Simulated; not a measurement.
# C2H8BN (SMILES BN(C)C): B3LYP/6-31G(d) (spherical functions)

What is the electronic atomisation energy of C2H8BN at B3LYP/6-31G* (spherical functions)? 

Program for the calculation: unnamed code.

76 further runs of the same task are left out: 76 set aside as unsound or not needed.

**1. Starting point**

The species is C2H8BN (12 atoms), meant as a singlet with charge 0. SMILES: `BN(C)C`. Geometry: relaxed at PBE0-D4/def2-TZVP.

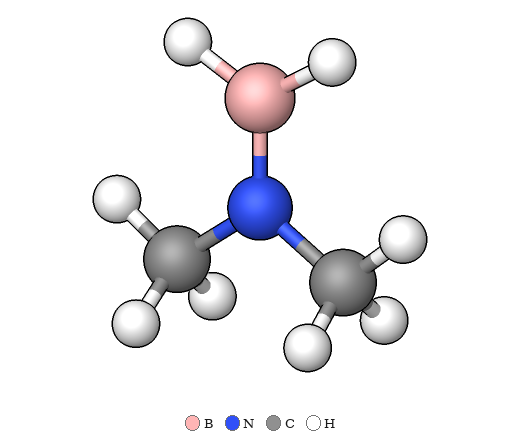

The structure, seen from a chosen angle (boron pink, nitrogen blue, carbon grey, hydrogen white).

**2. A single-point energy at B3LYP/6-31G(d) (spherical functions)**

run.yaml reads:

```yaml
crystal:
  periodic: [false, false, false]
  atoms:
    - {symbol: B, position_ang: [-0.114400, 1.570600, 0.019700]}
    - {symbol: N, position_ang: [-0.008500, 0.190000, 0.004900]}
    - {symbol: C, position_ang: [-0.578000, -0.663300, 1.022900]}
    - {symbol: C, position_ang: [0.682700, -0.544600, -1.030100]}
    - {symbol: H, position_ang: [0.389000, 2.200100, -0.866100]}
    - {symbol: H, position_ang: [-0.706400, 2.097000, 0.918000]}
    - {symbol: H, position_ang: [-1.301000, -1.362400, 0.586800]}
    - {symbol: H, position_ang: [-1.083500, -0.057600, 1.772800]}
    - {symbol: H, position_ang: [0.201000, -1.257500, 1.514800]}
    - {symbol: H, position_ang: [0.002400, -1.239300, -1.536500]}
    - {symbol: H, position_ang: [1.089600, 0.147000, -1.765500]}
    - {symbol: H, position_ang: [1.504000, -1.135200, -0.607700]}
basis:
  gaussian:
    orbitals: 6-31G_st_-spherical.json
total_charge: 0
hamiltonian:
  xc: {name: B3LYP}
accuracy: high
output:
  orbitals: {seedname: orbitals}
```

The basis set 6-31G* is read from a file made from the Basis Set Exchange's data (not shown).

Launch:

```
$ dft run run.yaml --threads 1 --pin off --max-ram 3480MiB --events-out events.jsonl --progress --plain --runs-dir runs
```

Log:

```text
Warning: RAYON_NUM_THREADS=1 ignored (pool sized by the plan → 1); use --threads N
Functional definition: B3LYP
  name "B3LYP"
  parameter a0 = 0.2
  parameter ax = 0.72
  parameter ac = 0.81
  exchange = (1 - a0 - ax)*slater_x + ax*b88_x + a0*exact_x
  correlation = (1 - ac)*vwn_rpa_c + ac*lyp_c
1844 factors; integrals over basis functions are off by at most 2.7e-9 eV
mean field evaluation 1: about -4366.1249 eV, gradient 4.8e1 eV
mean field evaluation 2: about -4360.6714 eV, gradient 6.8e1 eV
mean field evaluation 4: about -4371.6427 eV, gradient 2.3e0 eV
mean field evaluation 8: about -4371.6466 eV, gradient 2.5e-2 eV
mean field evaluation 16: about -4371.6466 eV, gradient 8.0e-7 eV
mean field -4371.64657235 eV, -160.6550483254 hartree, gradient 1.9e-8 eV, S^2 0.000000; 0 other end points of the search recorded, 0 dependent functions left out
reference -4371.64660897 eV, -160.6550496712 hartree; 16, 16 occupied and 56, 56 virtual orbitals, 1844 factors
Total energy: -4371.64660897 eV, -160.6550496712 hartree
```

Wall time 5.1 s (1 thread of Intel Xeon Platinum 8375C at 2.90GHz (Ice Lake), shared host); peak memory 0.26 GiB.

**3. The B atom at the same level**

job.yaml reads:

```yaml
crystal:
  periodic: [false, false, false]
  atoms:
    - symbol: B
      position_ang: [0.000000, 0.000000, 0.000000]
basis:
  gaussian:
    orbitals: 6-31G_st_-spherical.json
magnetization:
  spin_polarized: true
  initial_magnetization: 1
hamiltonian:
  xc: {name: B3LYP}
accuracy: high
```

The basis set 6-31G* is read from a file made from the Basis Set Exchange's data (not shown).

Run the same way, it converges to -24.65384 Eh (log not shown).

**4. The C atom, same level**

input.yaml reads:

```yaml
basis:
  gaussian: {orbitals: 6-31G_st_-spherical.json}
crystal:
  periodic: [false, false, false]
  atoms:
    - symbol: C
      position_ang: [0.000000, 0.000000, 0.000000]
magnetization: {spin_polarized: true, initial_magnetization: 2}
hamiltonian: {xc: {name: B3LYP}}
accuracy: high
```

The basis set 6-31G* is read from a file made from the Basis Set Exchange's data (not shown).

Run the same way, it converges to -37.84469 Eh (log not shown).

**5. The H atom**

in.yaml reads:

```yaml
crystal:
  periodic: [false, false, false]
  atoms:
    - {symbol: H, position_ang: [0.000000, 0.000000, 0.000000]}
basis:
  gaussian:
    orbitals: "6-31G*"
magnetization:
  spin_polarized: true
  initial_magnetization: 1
hamiltonian:
  xc: {name: B3LYP}
accuracy: high
```

Run the same way, it converges to -0.50027 Eh (log not shown).

**6. The N atom, same level**

run.yaml reads:

```yaml
crystal:
  periodic: [false, false, false]
  atoms:
    - {symbol: "N", position_ang: [0.000000, 0.000000, 0.000000]}
basis:
  gaussian: {orbitals: 6-31G_st_-spherical.json}
magnetization: {spin_polarized: true, initial_magnetization: 3}
hamiltonian: {xc: {name: B3LYP}}
accuracy: high
```

The basis set 6-31G* is read from a file made from the Basis Set Exchange's data (not shown).

Run the same way, it converges to -54.58288 Eh (log not shown).

**7. Outcome**

Level: B3LYP/6-31G* (spherical functions).

```
                     quantity          value
       molecule: total energy  -160.65505 Eh
        molecule: HOMO energy       -6.99 eV
        molecule: LUMO energy        0.67 eV
      molecule: HOMO–LUMO gap        7.66 eV
         B atom: total energy   -24.65384 Eh
                 B atom: ⟨S²⟩          0.752
         C atom: total energy   -37.84469 Eh
                 C atom: ⟨S²⟩          2.002
         H atom: total energy    -0.50027 Eh
                 H atom: ⟨S²⟩          0.750
         N atom: total energy   -54.58288 Eh
                 N atom: ⟨S²⟩          3.752
electronic atomisation energy      46.988 eV
```

What this shows: Taking the molecule apart into free atoms costs 46.99 eV (4534 kJ/mol), before zero-point energy and without spin-orbit coupling.
